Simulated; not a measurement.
# PtS2: geometry relaxation (part 1 of 2)

PtS2 (slab, 6 atoms in the cell), computed with DFT PBE+D3(BJ), scalar-relativistic, plane waves, PAW, no spin polarisation.

The input holds or restrains some coordinates. Figures and captions count atoms from 1; the log counts them from 0 in places.

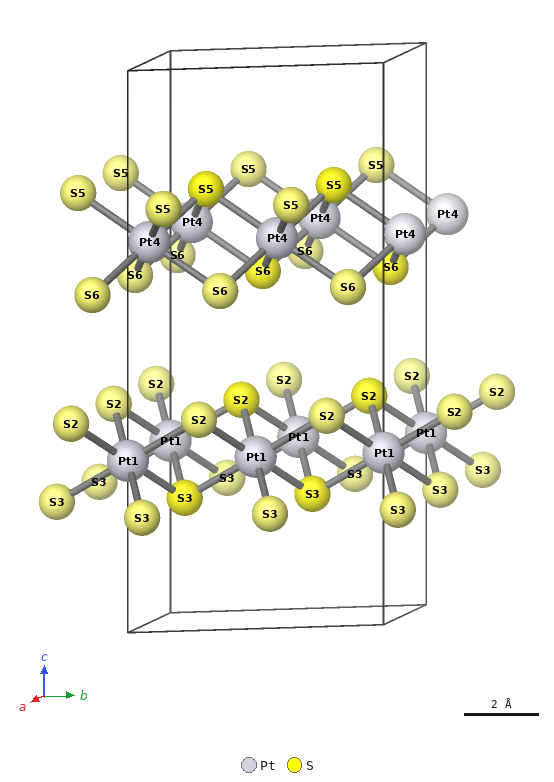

**Figure 1.** The input geometry (ball-and-stick view of the 1 × 2 repeat of the cell, with the vacuum cut short, seen slightly off an axis; neighbours outside the cell are drawn fainter; atoms are numbered from 1 in the order of the input).

**Input**
```yaml
crystal:
  lattice:
    - [3.541233259, 0.0, 0.0]
    - [-1.7706166295, 3.066797963, 0.0]
    - [0.0, 0.0, 22.4677897728]
  atoms:
    - { symbol: Pt, position: [0.0, 0.0, 0.2555931996] }
    - { symbol: S, position: [0.3333333333, 0.6666666667, 0.3107171965] }
    - { symbol: S, position: [0.6666666667, 0.3333333333, 0.2002867236] }
    - { symbol: Pt, position: [1.0, 1.1666666667, 0.523039016] }
    - { symbol: S, position: [0.6666666667, 0.5, 0.5783443614] }
    - { symbol: S, position: [0.3333333333, 0.8333333333, 0.4679142408] }
basis:
  ecutwfc: 420
kpoints:
  mp_grid: { grid: [9, 9, 1] }
hamiltonian:
  xc: pbe
  dispersion: d3bj
scf:
  occupations: { method: gaussian, width: 0.05 }
output:
  forces: true
  eigenvalues: true
relax:
  adjacent_minimum: "off"
  f_tol: 0.003
  max_steps: 20
  constraints: [{ site: 2 }, { sites: [0, 1, 3, 4, 5], fix: xy }]
efield:
  axis: 3
  dipole_correction: true
  ramp_width: 0.04
```

Run on 4 threads of Arm Neoverse N1, 98 GiB of memory available, shared host.

Run as:
```bash
dft run input.yaml --threads 4 --pin off --max-ram 12288MiB --backend cpu --events-out ev --progress --plain --runs-dir out
```

**What the program printed**
```
Engine: dft, aarch64-unknown-linux-gnu
Pseudopotentials: kind: paw
Pseudopotential: Pt, paw, valence charge 18, recommended cutoff 420 eV (normal), Pt.paw
Pseudopotential: S, paw, valence charge 6, recommended cutoff 420 eV (normal), S.paw
Functional definition: PBE
  parameter kappa = 0.804
  parameter beta = 0.06672455060314922
  exchange = pbe_x(kappa = kappa, mu = beta*pi^2/3)
  correlation = pbe_c(beta = beta)
Crystal: 6 atoms, lattice volume = 244.006 Å³
Basis set: ecut = 420 eV, 4713 PW (Γ), exchange–correlation on 48×48×320 points (8 copies of the dense FFT grid, shifted against one another)
Bands: 36, of which v1, the nominal top of the filled ones, is band 30 counted from 1 (29 counted from 0)
Symmetry: 1 space group operations
k-points: 41 of 81 (time reversal used)
Non-local potential: Pt, projectors of the file, l = 0: 3, l = 1: 2, l = 2: 2, l = 3: 1
Non-local potential: S, projectors of the file, l = 0: 2, l = 1: 2, l = 2: 2
PAW form: soft (Blöchl's): semilocal exchange-correlation on the pseudo side does not see the compensation charge
PAW one-centre angular grid: Pt, 590 points (default); XC on 64 Gauss nodes
PAW one-centre angular grid: S, 110 points (default); XC on 64 Gauss nodes
Initial density: superposition of atomic densities (neutral atoms: chi_scale 0, normalization atom), corrected by the library's trained network
Initial wavefunctions: pseudopotential atomic-orbital guess
Functional: x = pbe(κ = 0.804, μ = 0.2195149727645171), c = pbe(β = 0.06672455060314922)
SCF iter   1: F=—  HF=-28658.337965 eV  |F-HF|=—  |Δ(HF+E_count)|=         —  Δρ=1.92e-3  dr2=2.52e-2  ethr=1.77e-3  p=-0.000 e·Å  D=-1.57e-6 V/Å  ΔV_dip=0.00 eV  dr2_dipole=1.90e-8  V_vac-E_F(+/−)=5.46/5.46 eV  ⟨swp⟩=9.1  Hψ=7394  notcnv=0
efield: sawtooth ramp at fractional position 0.8693 (placed from the atoms, in the widest stretch of the axis that holds none; the zero of the levels goes with the place), width 0.0400; the density the first Hamiltonian is built on has a dipole p = -0.000 e·Å; the dipole correction subtracts the counter field D = -1.57e-6 V/Å, which shifts the + side's vacuum level by +0.00 eV against the − side's; the planar-averaged density in the ramp window peaks in size at 1.7e-5 e/Å³
preconditioner: auto → Resta (q_TF=auto, 2.159 Å⁻¹)  ε∞=4.5  [insulator: Δε(μ)=1.402 eV  Ē_g=8.458 eV  σ=0.050 eV  W_gap=1.00  n_scr=44 (ndim 8)  ℏωp=15.8 eV  f_vac=0.504  D(μ)=0.00/eV (n_scr^D=0)  ε∞_Penn≈4.5  vacuum switching on, ρ_ref=5.2e-3 e/Å³]
SCF iter   2: F=—  HF=-28658.338575 eV  |F-HF|=—  |Δ(HF+E_count)|=   6.10e-4  Δρ=1.31e-3  dr2=1.13e-2  ethr=4.21e-5  p=-0.000 e·Å  D=-2.34e-5 V/Å  ΔV_dip=0.00 eV  dr2_dipole=3.46e-8  V_vac-E_F(+/−)=5.47/5.47 eV  ⟨swp⟩=2.7  Hψ=2818  notcnv=0  defer=61
SCF iter   3: F=—  HF=-28658.337967 eV  |F-HF|=—  |Δ(HF+E_count)|=   6.08e-4  Δρ=7.14e-4  dr2=2.14e-3  ethr=1.89e-5  p=-0.000 e·Å  D=-5.24e-6 V/Å  ΔV_dip=0.00 eV  dr2_dipole=2.72e-10  V_vac-E_F(+/−)=5.42/5.42 eV  ⟨swp⟩=2.0  Hψ=1571  notcnv=0  defer=61
SCF iter   4: F=—  HF=-28658.338125 eV  |F-HF|=—  |Δ(HF+E_count)|=   1.58e-4  Δρ=2.48e-4  dr2=3.26e-4  ethr=3.56e-6  p=-0.000 e·Å  D=-1.98e-6 V/Å  ΔV_dip=0.00 eV  dr2_dipole=1.72e-9  V_vac-E_F(+/−)=5.39/5.39 eV  ⟨swp⟩=2.7  Hψ=2196  notcnv=0  defer=61
SCF iter   5: F=—  HF=-28658.338140 eV  |F-HF|=—  |Δ(HF+E_count)|=   1.53e-5  Δρ=9.66e-5  dr2=4.02e-5  ethr=5.44e-7  p=0.000 e·Å  D=6.07e-6 V/Å  ΔV_dip=-0.00 eV  dr2_dipole=2.43e-9  V_vac-E_F(+/−)=5.37/5.37 eV  ⟨swp⟩=2.0  Hψ=2073  notcnv=0  defer=61
SCF iter   6: F=—  HF=-28658.338181 eV  |F-HF|=—  |Δ(HF+E_count)|=   4.04e-5  Δρ=4.59e-5  dr2=1.59e-5  ethr=6.69e-8  p=-0.000 e·Å  D=-7.48e-6 V/Å  ΔV_dip=0.00 eV  dr2_dipole=9.27e-9  V_vac-E_F(+/−)=5.37/5.37 eV  ⟨swp⟩=2.0  Hψ=2240  notcnv=0  defer=61
SCF iter   7: F=—  HF=-28658.338180 eV  |F-HF|=—  |Δ(HF+E_count)|=   9.03e-7  Δρ=1.83e-5  dr2=1.76e-6  ethr=2.65e-8  p=0.000 e·Å  D=5.11e-6 V/Å  ΔV_dip=-0.00 eV  dr2_dipole=3.51e-9  V_vac-E_F(+/−)=5.37/5.37 eV  ⟨swp⟩=2.2  Hψ=1960  notcnv=0  defer=61
SCF iter   8: F=—  HF=-28658.338180 eV  |F-HF|=—  |Δ(HF+E_count)|=   3.36e-7  Δρ=5.93e-6  dr2=3.74e-7  ethr=2.93e-9  p=-0.000 e·Å  D=-2.67e-5 V/Å  ΔV_dip=0.00 eV  dr2_dipole=1.34e-7  V_vac-E_F(+/−)=5.36/5.36 eV  ⟨swp⟩=2.0  Hψ=2178  notcnv=0  defer=61
SCF iter   9: F=-28658.338180 eV  HF=-28658.338180 eV  |F-HF|=5.20e-8  |Δ(HF+E_count)|=   1.87e-8  Δρ=2.98e-6  dr2=6.35e-8  ethr=3.75e-10  p=0.000 e·Å  D=1.04e-5 V/Å  ΔV_dip=-0.00 eV  dr2_dipole=1.51e-8  V_vac-E_F(+/−)=5.36/5.36 eV  ⟨swp⟩=11.6  Hψ=6146  notcnv=0
SCF 1 converged in 9 iterations: F = -28658.338180 eV  dr2 = 6.35e-8
  greatest PAW one-centre occupation: 1.000 electrons in one spin orbital (limit 2), on the Pt atom at site 3 (counted from 0), in its partial waves of l = 0
relax step   1: F+E_penalty+E_count = -28658.33818019 eV  Δ(F+E_penalty+E_count) = +0.000e0 eV  max|allowed force component| = 2.545e-2 eV/Å  Δτ_max = 0.0000 Å  (9 SCF iters, dr2 threshold 2.25e-7 eV, accepted)
Initial density: handed on by an earlier stage of this run
Initial wavefunctions: those handed on with the density
iter 1 solved again at ethr=1.59e-4 eV; its pass at ethr=3.10e-3 eV (dr2=9.56e-2 eV) is discarded
SCF iter   1: F=—  HF=-28658.344024 eV  |F-HF|=—  |Δ(HF+E_count)|=         —  Δρ=1.32e-2  dr2=9.34e-2  ethr=1.59e-4  p=0.000 e·Å  D=9.43e-6 V/Å  ΔV_dip=-0.00 eV  dr2_dipole=2.46e-4  V_vac-E_F(+/−)=5.33/5.33 eV  ⟨swp⟩=2.0  Hψ=6087  notcnv=0  defer=82
efield: sawtooth ramp at fractional position 0.8693 (handed on by an earlier solve), width 0.0400; the density the first Hamiltonian is built on has a dipole p = 0.000 e·Å; the dipole correction subtracts the counter field D = 9.43e-6 V/Å, which shifts the + side's vacuum level by -0.00 eV against the − side's; the planar-averaged density in the ramp window peaks in size at 2.2e-6 e/Å³
preconditioner: auto → Resta (q_TF=auto, 2.159 Å⁻¹)  ε∞=4.5  [insulator: Δε(μ)=1.331 eV  Ē_g=8.449 eV  σ=0.050 eV  W_gap=1.00  n_scr=44 (ndim 8)  ℏωp=15.8 eV  f_vac=0.505  D(μ)=0.00/eV (n_scr^D=0)  ε∞_Penn≈4.5  vacuum switching on, ρ_ref=5.2e-3 e/Å³]
SCF iter   2: F=—  HF=-28658.339037 eV  |F-HF|=—  |Δ(HF+E_count)|=   4.99e-3  Δρ=6.94e-3  dr2=2.57e-2  ethr=1.56e-4  p=-0.003 e·Å  D=-2.15e-3 V/Å  ΔV_dip=0.05 eV  dr2_dipole=3.48e-4  V_vac-E_F(+/−)=5.39/5.34 eV  ⟨swp⟩=2.1  Hψ=1853  notcnv=0  defer=82
SCF iter   3: F=—  HF=-28658.343316 eV  |F-HF|=—  |Δ(HF+E_count)|=   4.28e-3  Δρ=1.76e-3  dr2=3.36e-2  ethr=4.28e-5  p=0.007 e·Å  D=5.14e-3 V/Å  ΔV_dip=-0.12 eV  dr2_dipole=3.85e-3  V_vac-E_F(+/−)=5.24/5.35 eV  ⟨swp⟩=2.0  Hψ=2335  notcnv=0  defer=82
SCF iter   4: F=—  HF=-28658.339936 eV  |F-HF|=—  |Δ(HF+E_count)|=   3.38e-3  Δρ=4.15e-4  dr2=7.05e-4  ethr=4.28e-5  p=-0.000 e·Å  D=-1.94e-4 V/Å  ΔV_dip=0.00 eV  dr2_dipole=6.13e-5  V_vac-E_F(+/−)=5.35/5.34 eV  ⟨swp⟩=2.1  Hψ=1713  notcnv=0  defer=82
SCF iter   5: F=—  HF=-28658.339906 eV  |F-HF|=—  |Δ(HF+E_count)|=   2.94e-5  Δρ=2.10e-4  dr2=1.66e-4  ethr=1.18e-6  p=0.001 e·Å  D=5.37e-4 V/Å  ΔV_dip=-0.01 eV  dr2_dipole=9.88e-6  V_vac-E_F(+/−)=5.33/5.35 eV  ⟨swp⟩=2.0  Hψ=2186  notcnv=0  defer=82
SCF iter   6: F=—  HF=-28658.339894 eV  |F-HF|=—  |Δ(HF+E_count)|=   1.24e-5  Δρ=4.86e-5  dr2=1.65e-5  ethr=2.76e-7  p=0.000 e·Å  D=2.42e-4 V/Å  ΔV_dip=-0.01 eV  dr2_dipole=2.71e-7  V_vac-E_F(+/−)=5.34/5.34 eV  ⟨swp⟩=2.0  Hψ=2137  notcnv=0  defer=82
SCF iter   7: F=—  HF=-28658.339984 eV  |F-HF|=—  |Δ(HF+E_count)|=   9.04e-5  Δρ=3.55e-5  dr2=1.38e-5  ethr=2.74e-8  p=0.000 e·Å  D=2.56e-4 V/Å  ΔV_dip=-0.01 eV  dr2_dipole=3.84e-6  V_vac-E_F(+/−)=5.34/5.34 eV  ⟨swp⟩=2.0  Hψ=2143  notcnv=0  defer=82
SCF iter   8: F=—  HF=-28658.339984 eV  |F-HF|=—  |Δ(HF+E_count)|=   5.12e-7  Δρ=1.39e-5  dr2=1.10e-6  ethr=2.30e-8  p=0.000 e·Å  D=4.18e-5 V/Å  ΔV_dip=-0.00 eV  dr2_dipole=1.21e-7  V_vac-E_F(+/−)=5.34/5.34 eV  ⟨swp⟩=2.1  Hψ=1679  notcnv=0  defer=82
SCF iter   9: F=—  HF=-28658.339984 eV  |F-HF|=—  |Δ(HF+E_count)|=   1.01e-8  Δρ=3.10e-6  dr2=4.14e-8  ethr=6.75e-11  p=0.000 e·Å  D=4.50e-5 V/Å  ΔV_dip=-0.00 eV  dr2_dipole=4.56e-11  V_vac-E_F(+/−)=5.34/5.34 eV  ⟨swp⟩=12.1  Hψ=8437  notcnv=0
SCF iter  10: F=-28658.339984 eV  HF=-28658.339984 eV  |F-HF|=1.65e-8  |Δ(HF+E_count)|=   4.19e-8  Δρ=2.37e-6  dr2=2.16e-8  ethr=6.75e-11  p=0.000 e·Å  D=3.48e-5 V/Å  ΔV_dip=-0.00 eV  dr2_dipole=3.46e-11  V_vac-E_F(+/−)=5.34/5.34 eV  ⟨swp⟩=5.2  Hψ=5424  notcnv=0
SCF 2 converged in 10 iterations: F = -28658.339984 eV  dr2 = 2.16e-8
relax step   2: F+E_penalty+E_count = -28658.33998393 eV  Δ(F+E_penalty+E_count) = -1.804e-3 eV  max|allowed force component| = 4.762e-2 eV/Å  Δτ_max = 0.1197 Å  (10 SCF iters, dr2 threshold 4.05e-8 eV, accepted)
SCF iter   1: F=—  HF=-28658.340236 eV  |F-HF|=—  |Δ(HF+E_count)|=         —  Δρ=1.89e-3  dr2=1.90e-3  ethr=3.19e-5  p=0.000 e·Å  D=3.52e-5 V/Å  ΔV_dip=-0.00 eV  dr2_dipole=1.54e-6  V_vac-E_F(+/−)=5.34/5.34 eV  ⟨swp⟩=2.0  Hψ=3184  notcnv=0  defer=82
efield: sawtooth ramp at fractional position 0.8693 (handed on by an earlier solve), width 0.0400; the density the first Hamiltonian is built on has a dipole p = 0.000 e·Å; the dipole correction subtracts the counter field D = 3.52e-5 V/Å, which shifts the + side's vacuum level by -0.00 eV against the − side's; the planar-averaged density in the ramp window peaks in size at 2.4e-6 e/Å³
preconditioner: auto → Resta (q_TF=auto, 2.159 Å⁻¹)  ε∞=4.5  [insulator: Δε(μ)=1.349 eV  Ē_g=8.452 eV  σ=0.050 eV  W_gap=1.00  n_scr=44 (ndim 8)  ℏωp=15.8 eV  f_vac=0.506  D(μ)=0.00/eV (n_scr^D=0)  ε∞_Penn≈4.5  vacuum switching on, ρ_ref=5.2e-3 e/Å³]
SCF iter   2: F=—  HF=-28658.340091 eV  |F-HF|=—  |Δ(HF+E_count)|=   1.45e-4  Δρ=1.00e-3  dr2=5.37e-4  ethr=3.17e-6  p=0.000 e·Å  D=1.89e-4 V/Å  ΔV_dip=-0.00 eV  dr2_dipole=4.67e-6  V_vac-E_F(+/−)=5.34/5.34 eV  ⟨swp⟩=2.0  Hψ=2404  notcnv=0  defer=82
SCF iter   3: F=—  HF=-28658.340187 eV  |F-HF|=—  |Δ(HF+E_count)|=   9.59e-5  Δρ=2.64e-4  dr2=9.36e-4  ethr=8.96e-7  p=-0.001 e·Å  D=-6.11e-4 V/Å  ΔV_dip=0.01 eV  dr2_dipole=6.03e-5  V_vac-E_F(+/−)=5.36/5.34 eV  ⟨swp⟩=2.2  Hψ=2421  notcnv=0  defer=82
SCF iter   4: F=—  HF=-28658.340095 eV  |F-HF|=—  |Δ(HF+E_count)|=   9.27e-5  Δρ=5.26e-5  dr2=7.37e-6  ethr=8.96e-7  p=0.000 e·Å  D=9.14e-6 V/Å  ΔV_dip=-0.00 eV  dr2_dipole=3.40e-7  V_vac-E_F(+/−)=5.34/5.34 eV  ⟨swp⟩=2.0  Hψ=1680  notcnv=0  defer=82
SCF iter   5: F=—  HF=-28658.340198 eV  |F-HF|=—  |Δ(HF+E_count)|=   1.03e-4  Δρ=2.96e-5  dr2=3.26e-6  ethr=1.23e-8  p=-0.000 e·Å  D=-6.51e-5 V/Å  ΔV_dip=0.00 eV  dr2_dipole=1.55e-7  V_vac-E_F(+/−)=5.35/5.34 eV  ⟨swp⟩=2.1  Hψ=2323  notcnv=0  defer=82
SCF iter   6: F=—  HF=-28658.340197 eV  |F-HF|=—  |Δ(HF+E_count)|=   4.04e-7  Δρ=6.60e-6  dr2=1.64e-7  ethr=5.43e-9  p=-0.000 e·Å  D=-2.11e-5 V/Å  ΔV_dip=0.00 eV  dr2_dipole=1.30e-9  V_vac-E_F(+/−)=5.34/5.34 eV  ⟨swp⟩=2.0  Hψ=2042  notcnv=0  defer=82
SCF iter   7: F=—  HF=-28658.340197 eV  |F-HF|=—  |Δ(HF+E_count)|=   5.50e-8  Δρ=4.01e-6  dr2=1.44e-7  ethr=2.36e-10  p=-0.000 e·Å  D=-2.65e-5 V/Å  ΔV_dip=0.00 eV  dr2_dipole=6.18e-8  V_vac-E_F(+/−)=5.34/5.34 eV  ⟨swp⟩=11.7  Hψ=6768  notcnv=0
SCF iter   8: F=-28658.340197 eV  HF=-28658.340197 eV  |F-HF|=2.36e-8  |Δ(HF+E_count)|=   6.57e-9  Δρ=1.69e-6  dr2=3.20e-8  ethr=2.36e-10  p=0.000 e·Å  D=7.07e-6 V/Å  ΔV_dip=-0.00 eV  dr2_dipole=1.47e-9  V_vac-E_F(+/−)=5.34/5.34 eV  ⟨swp⟩=4.1  Hψ=4909  notcnv=0
SCF 3 converged in 8 iterations: F = -28658.340197 eV  dr2 = 3.20e-8
relax step   3: F+E_penalty+E_count = -28658.34019737 eV  Δ(F+E_penalty+E_count) = -2.134e-4 eV  max|allowed force component| = 7.363e-3 eV/Å  Δτ_max = 0.0179 Å  (8 SCF iters, dr2 threshold 1.42e-7 eV, accepted)
```

Cost: the PBE+D3(BJ) relaxation behind this (6 atoms in its input) took 65 s on 4 threads of Arm Neoverse N1. The machine was shared with other jobs. The program was a development build.
